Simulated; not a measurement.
A series of calculations on ZrH$_{4}$O$_{2}$Cl$_{2}$

## 1. Relaxation

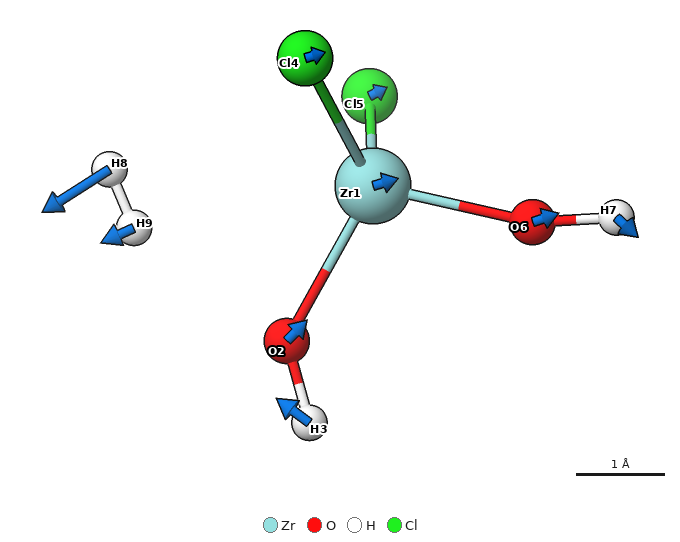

This is a relaxation of ZrH4O2Cl2. The starting structure is drawn; blue arrows show the displacements, at their true length. The two geometries are superimposed by the best rigid fit.

A ball-and-stick model, seen at a tilt.

The run was meant to prepare an end point of a later path (reaction) calculation, from a guessed geometry; whether the relaxed structure still is that end point isn't judged here.

The calculation used an electronic-structure code, RKS PBE-D4/def2-SVP. Settings: no spin polarisation; force threshold 0.03 eV/Å; at most 50 steps.

### Atoms of which element are displaced furthest, and by how much?

Hydrogen: up to 0.94 Å, against 0.35 Å for oxygen.

### What did the optimiser do to the structure, and how much energy did it gain?

The energy falls by 0.179 eV in 19 accepted moves (20 points after the start). The largest force component goes from 1.7 to 0.0038 eV/Å. The line search rejected the trial step at point 12 of the run, counted from 0. The forces were under the threshold at step 8 (counted from 0), but the run went on from there. H8 moves most after the best rigid fit: 0.94 Å. Largest moves by element: H 0.94 Å, O 0.35 Å, Zr 0.32 Å, Cl 0.25 Å. Among the contacts that change: Zr1–H8 3.050 → 4.160 Å, Zr1–H9 2.803 → 3.535 Å, Zr1–O2 2.018 → 1.912 Å, H8–H9 0.723 → 0.769 Å. Bond angles that change, for instance: Zr1–O2–H3 135.0° → 169.6°, Zr1–O6–H7 164.0° → 174.5°, O2–Zr1–O6 106.0° → 110.4°. The run took 33 s on 4 threads of Arm Neoverse V1, with other jobs on the host, peak memory 0.18 GiB.

Limits of the set-up: the start holds two separate molecules, 2.2 Å apart at their closest, whose relative position is a soft coordinate.

## 2. Relaxation

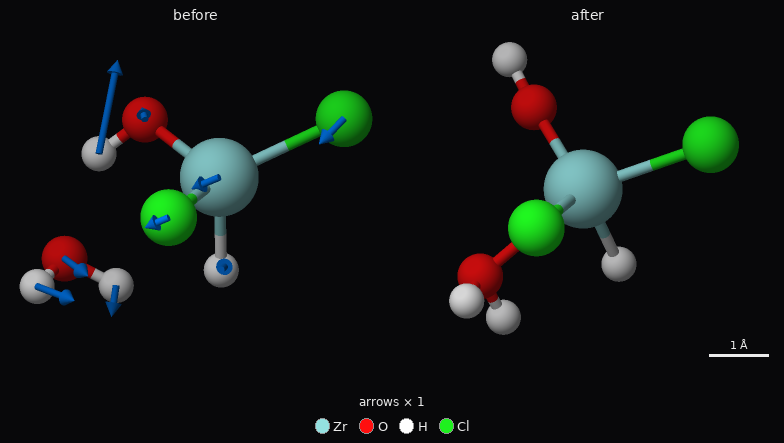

The structure of ZrH$_{4}$O$_{2}$Cl$_{2}$ before (left) and after (right) a relaxation, at one scale. The blue arrows give the displacements, at their true length.

A ball-and-stick model, seen from a free direction.

The run was meant to prepare an end point of a later path (reaction) calculation, from a guessed geometry; whether the relaxed structure still is that end point isn't judged here.

Computed with RKS PBE-D4/def2-SVP.

Input
```yaml
crystal:
  periodic: [false, false, false]
  atoms:
    - { symbol: Zr, position_ang: [0.470542, 0.287665, -0.598919] }
    - { symbol: O, position_ang: [-0.693547, -0.228768, 2.409179] }
    - { symbol: H, position_ang: [-1.37197, 0.451431, 2.58451] }
    - { symbol: Cl, position_ang: [2.019385, 0.105263, -2.366529] }
    - { symbol: Cl, position_ang: [-1.241134, 1.897315, -0.816724] }
    - { symbol: O, position_ang: [-0.196842, -1.407942, -0.039522] }
    - { symbol: H, position_ang: [-0.616019, -1.313632, 0.861889] }
    - { symbol: H, position_ang: [1.335193, 0.826076, 0.95329] }
    - { symbol: H, position_ang: [0.145992, 0.293794, 2.283626] }
basis:
  gaussian: { orbitals: def2-SVP }
hamiltonian:
  xc: pbe
  dispersion: d4
relax:
  f_tol: 0.03
  max_steps: 50
output:
  orbitals: {}
```

Command:
```bash
dft run input.yaml --threads 4 --pin off --max-ram 5120MiB --backend cpu --events-out ev --progress --plain --runs-dir out
```

Question: Describe what moved and what it gained.

Answer: The atom that moves furthest after the best rigid fit is H7 (1.68 Å). Largest moves by element: H 1.68 Å, O 0.75 Å, Cl 0.66 Å, Zr 0.59 Å. Among the contacts that change: Zr1–O2 3.267 → 2.360 Å, Zr1–H3 3.682 → 2.786 Å, Zr1–H9 2.901 → 2.789 Å, Zr1–Cl5 2.360 → 2.422 Å. New bonds form, among them: Zr1–O2 (3.27 → 2.36 Å). Bond angles that change, for instance: Zr1–O6–H7 109.1° → 167.4°, Cl5–Zr1–H8 102.5° → 120.5°, Cl4–Zr1–H8 110.1° → 93.1°. The energy falls by 11.2 kcal/mol in 18 accepted moves (19 points after the start). Largest force component: 0.4 eV/Å at the start, 0.026 eV/Å at the end. The line search rejected the trial step at point 4 of the run, counted from 0. The run took 34 s on 4 threads of Arm Neoverse V1 (shared host), peak memory 0.18 GiB.

## 3. Path

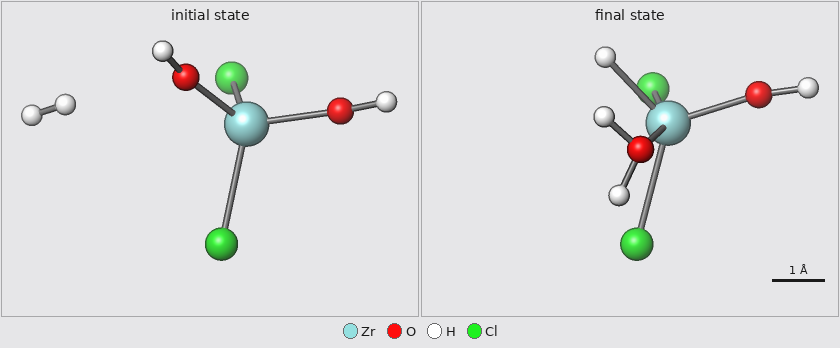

The two relaxed end points of a path for ZrH₄O₂Cl₂, made up at the start of ZrH2O2Cl2 and H$_{2}$. The picture is a ball-and-stick view, seen from a free direction.

Theory: RKS PBE-D4/def2-SVP.

Set-up: 5 movable images; climbing image; force threshold 0.03 eV/Å; iteration limit 60.

Start:
```xyz
9

Zr   -0.2452   -0.3216   -0.0903
O    -0.1724   -0.0127    1.7950
H    -0.2319   -0.0026    2.7604
Cl    1.9610   -0.6083   -0.9143
Cl   -1.3086    1.5230   -1.1368
O    -1.2474   -1.8981   -0.4682
H    -1.7687   -2.7065   -0.5682
H     1.6427    2.7900    1.9238
H     1.2221    2.1480    1.9694
```

End:
```xyz
9

Zr    0.2619    0.0222   -0.0673
O    -0.5444    0.6982    2.0451
H    -1.0155    1.5450    1.8842
Cl    1.6336   -0.0534   -1.9883
Cl   -1.2335    1.8516   -0.5978
O    -0.3899   -1.7454    0.1905
H    -0.8280   -2.6068    0.1422
H     1.7170    0.2854    1.0876
H     0.2504    0.9144    2.5747
```

Question: Predict the minimum-energy path and its barrier.

Answer: The highest point, image 5, lies 1.19 eV above the start and 0.23 eV above the end; the end is at +0.95 eV relative to the start. Breaking: H8–H9 (0.77 → 1.07 at the top → 2.18 Å). Forming: O2–H9 (2.58 → 1.22 at the top → 0.98 Å), Zr1–H8 (4.16 → 2.03 at the top → 1.88 Å). The band converged in 32 iterations. The largest component of the band force went from 18 to 0.018 eV/Å. The climbing image converged on the top of the path. Its vibrational analysis gives one imaginary mode (862i cm⁻¹), as a transition state must have.

Energies of the converged images:

```
image  path (Å)  E (eV)
    0      0.00   0.000
    1      1.80   0.004
    2      3.60   0.008
    3      5.40   0.004
    4      7.20   0.082
    5      9.00   1.187
    6     10.27   0.954
```

The geometry at the top of the path:

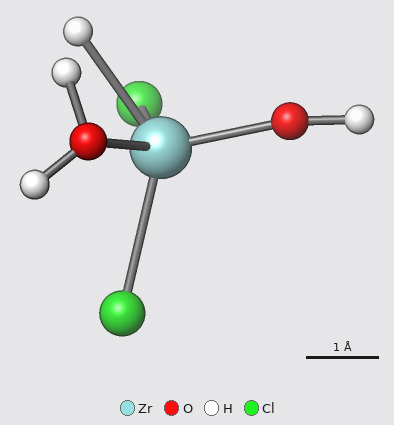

Limits of the set-up: the start holds two separate molecules, 2.6 Å apart at their closest, whose relative position is a soft coordinate.
